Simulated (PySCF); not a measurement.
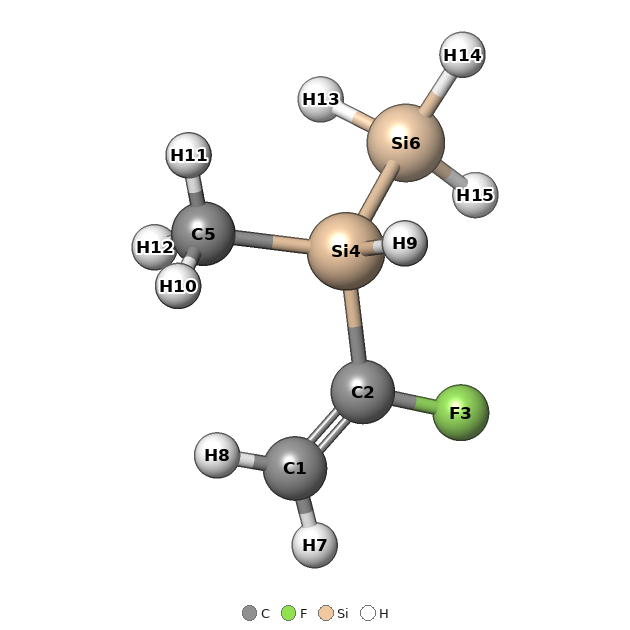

Computed geometry: GFN2-xTB optimisation. No frequency run is at hand to confirm it as a minimum. Method: B3LYP/pcJ-1 indirect spin-spin coupling, non-relativistic, gas phase (PySCF 2.14.0). Isotopes: 13C, 19F, 1H, 29Si.

Give the spin–spin coupling constants of these pairs, with the number of bonds between them: Si6/H14, C1/F3, Si4/H14, Si4/H10, Si4/H13.

```tsv
pair	bonds apart	J (Hz)
Si6, H14	1	−198.2
C1, F3	2	10.2
Si4, H14	2	−9.0
Si4, H10	2	5.6
Si4, H13	2	−9.4
```

Density functionals are unreliable for couplings to fluorine, so those rows may be far off.

The geometry is semi-empirical. Around Si such bond lengths and angles can be off by a tenth of an ångström or more and by several degrees, and values that hang on the shape move with them.

Run time: the B3LYP/pcJ-1 indirect spin-spin coupling run behind this (15 atoms in its input) needed 2 min on one thread of Arm Neoverse N1, with a peak memory of 1 GiB. The host was shared with other jobs, which can slow a run.
